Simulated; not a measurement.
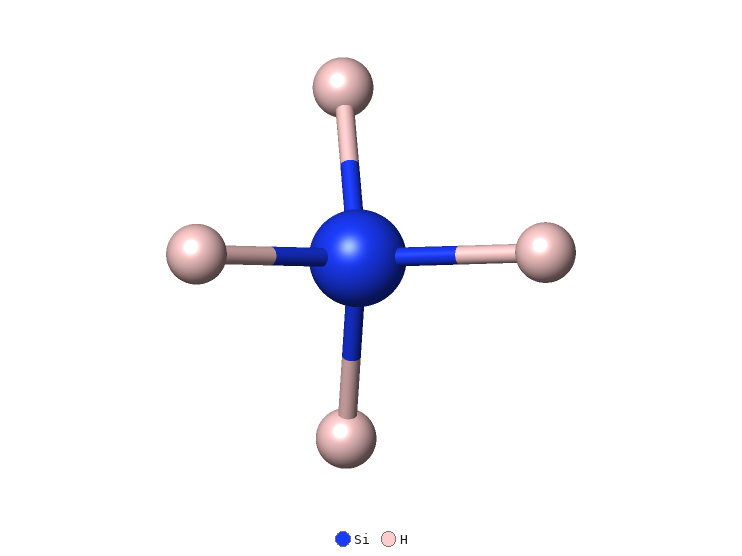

Harmonic vibrations computed with RKS PBE0-D4/def2-TZVP at a stationary point of the same level.

Question: Minimum or transition state?

Answer: A minimum: no imaginary frequency, and the lowest mode lies at 907 cm⁻¹.

Question: How many vibrational modes are there, and where do they lie?

Answer: 9 modes: 907, 907, 907, 969, 969, 2235, 2245, 2245, 2245 cm⁻¹.

The PBE0-D4/def2-TZVP vibrational analysis behind this (5 atoms in its input) took 3.1 s of wall time on 4 threads of Arm Neoverse V1. The host was shared, so the time is rough. The program was a development build.
